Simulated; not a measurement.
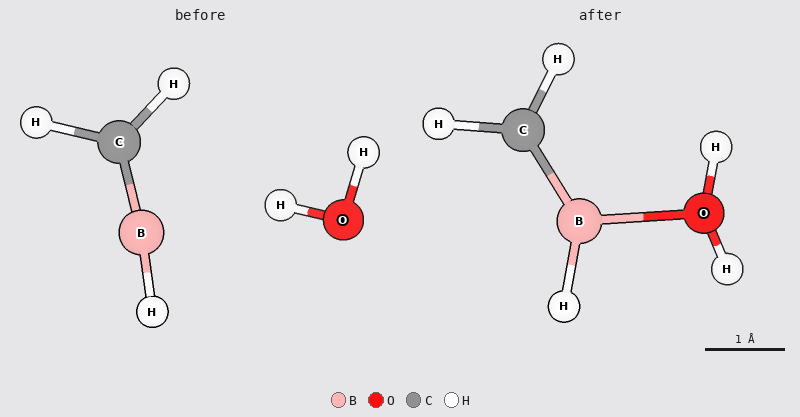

The structure of CH₅BO before (left) and after (right) a relaxation, at one scale.

Style: ball-and-stick. Shown at a tilt.

The run was meant to prepare an end point of a later path (reaction) calculation, from a guessed geometry; whether the relaxed structure still is that end point isn't judged here.

These are results of an electronic-structure code, RKS CAM-B3LYP/def2-SVP, not measurements. (no spin polarisation; force threshold 0.03 eV/Å; at most 50 steps)

Summarise the run.

The atom that moves furthest after the best rigid fit is an H atom (1.08 Å). Largest moves by element: H 1.08 Å, O 0.68 Å, B 0.60 Å, C 0.16 Å. Some distances before and after: B–O 2.790 → 1.618 Å, B–C 1.384 → 1.414 Å, B–H 1.184 → 1.201 Å, C–H 1.091 → 1.099 Å. New bonds form: B–O (2.79 → 1.62 Å). Among the angles between lasting bonds that change: C–B–H 174.9° → 139.6°, B–C–H 117.5° → 121.9°, H–O–H 103.9° → 108.1°. After 17 accepted moves (20 points after the start) the energy has fallen by 17.0 kcal/mol. The largest force component goes from 0.31 to 0.022 eV/Å. The line search rejected the trial steps at points 6, 9, 13 of the run, counted from 0. The run took 13 s on 2 threads of Intel(R) Xeon(R) 6975P-C (Granite Rapids) (shared host), peak memory 0.16 GiB.
